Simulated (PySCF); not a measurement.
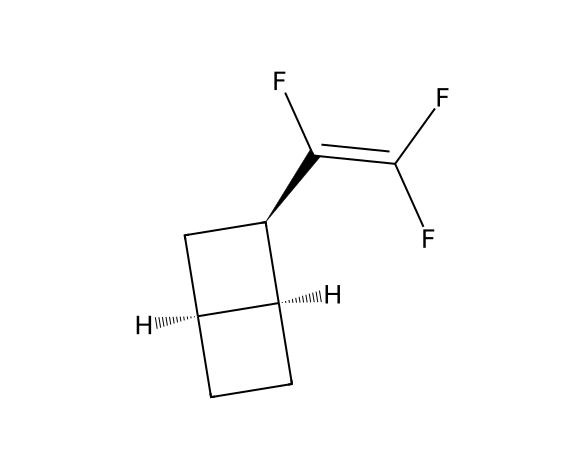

Question: Transcribe the drawing into SMILES.

Answer: FC(F)=C(F)[C@@H]1C[C@@H]2CC[C@@H]21

Question: What is the molecular formula?

Answer: C8H9F3.

Question: An optimisation with PBE0-D3(BJ)/def2-SVP gave a structure of which point group?

Answer: C1.

The parts below concern this one geometry. Atoms keep their numbers from picture to picture. The computed structure is the end point of a PBE0-D3(BJ)/def2-SVP optimisation. No frequency run is at hand to confirm it as a minimum.

**Geometry**

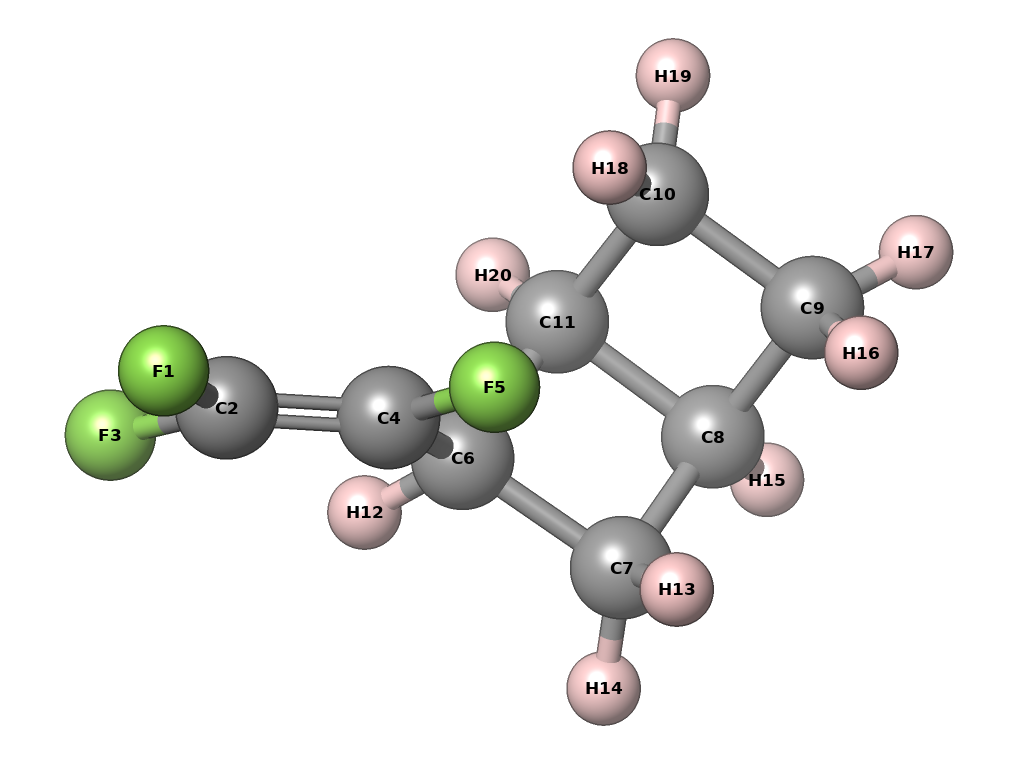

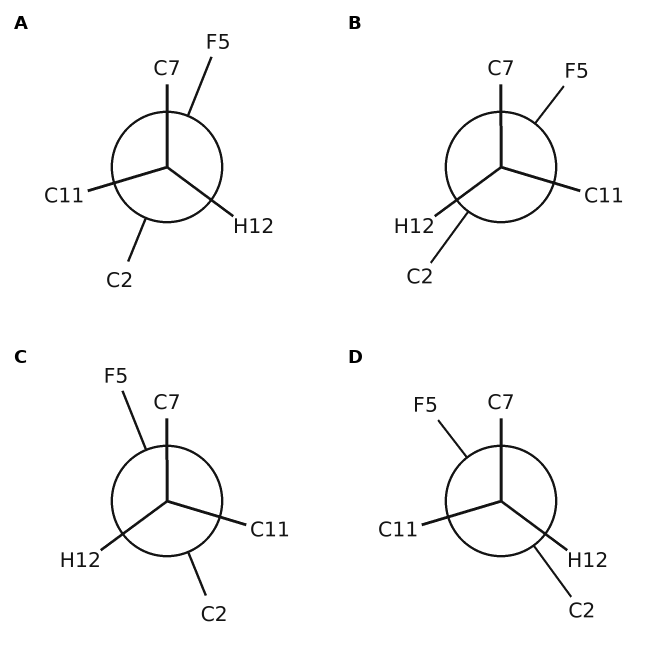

Atoms fade into the background with distance from the viewer. Bonds that would overlap in a projection are set slightly apart. No frequency run is at hand to confirm it as a minimum.

Question: Which Newman projection shows the view along C6–C4, with C6 in front?

Answer: B. The torsion angle C7–C6–C4–F5 is 38°, synclinal (gauche).

**Electronic properties**

No frequency run is at hand to confirm it as a minimum. Level of theory: PBE0/pcSseg-1, gas phase (PySCF 2.14.0).

Computed properties:

- dipole moment: 1.92 D
- HOMO energy (Kohn–Sham orbital): −6.96 eV
- LUMO energy (Kohn–Sham orbital): 0.58 eV
- HOMO–LUMO gap: 7.54 eV

**Charges**

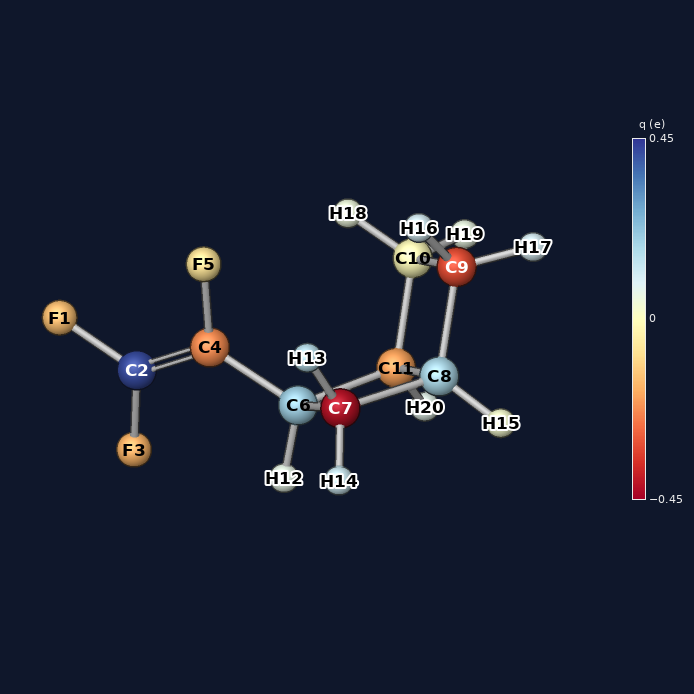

Atoms are coloured by their ESP-fitted charges. No frequency run is at hand to confirm it as a minimum. Level of theory: PBE0/pcSseg-1, gas phase (PySCF 2.14.0).

Question: Which atom carries the highest charge (most positive or least negative)?

Answer: C2 (0.42 e).

Question: And the lowest?

Answer: C7 (−0.41 e).

Give the ESP-fitted charges atom by atom.

```csv
atom,value (e)
F1,−0.14
C2,0.42
F3,−0.16
C4,−0.22
F5,−0.07
C6,0.20
C7,−0.41
C8,0.17
C9,−0.32
C10,−0.01
C11,−0.19
H12,0.07
H13,0.15
H14,0.12
H15,0.03
H16,0.10
H17,0.10
H18,0.05
H19,0.06
H20,0.07
```

**NMR shielding**

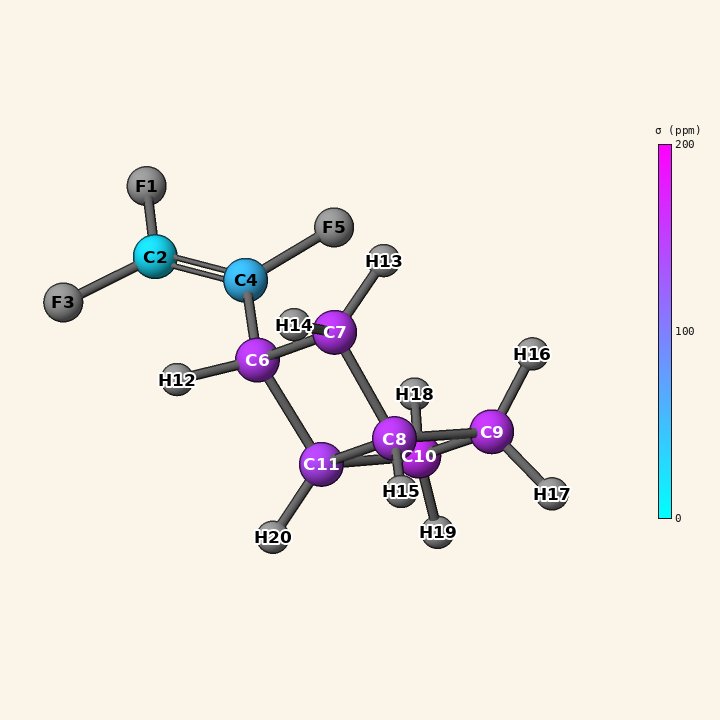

Atoms are coloured by their isotropic NMR shieldings (C only, the others grey). No frequency run is at hand to confirm it as a minimum. Properties computed with GIAO PBE0/pcSseg-1 NMR shielding, non-relativistic, gas phase (PySCF 2.14.0).

Give the isotropic NMR shieldings of the C atoms atom by atom.

```json
{"atom": "C2", "σ (ppm)": "22.5"}
{"atom": "C4", "σ (ppm)": "48.8"}
{"atom": "C6", "σ (ppm)": "151.2"}
{"atom": "C7", "σ (ppm)": "153.0"}
{"atom": "C8", "σ (ppm)": "152.3"}
{"atom": "C9", "σ (ppm)": "154.8"}
{"atom": "C10", "σ (ppm)": "161.7"}
{"atom": "C11", "σ (ppm)": "144.2"}
```

Wall time of the runs with 20 atoms in the input: PBE0/pcSseg-1 NMR shielding, 37 s; PBE0-D3(BJ)/def2-SVP geometry optimisation, 2.3 min. They ran on 2 threads of Intel Xeon Platinum 8259CL. This isn't a like-for-like benchmark. The hosts were shared with other jobs, which can slow a run.
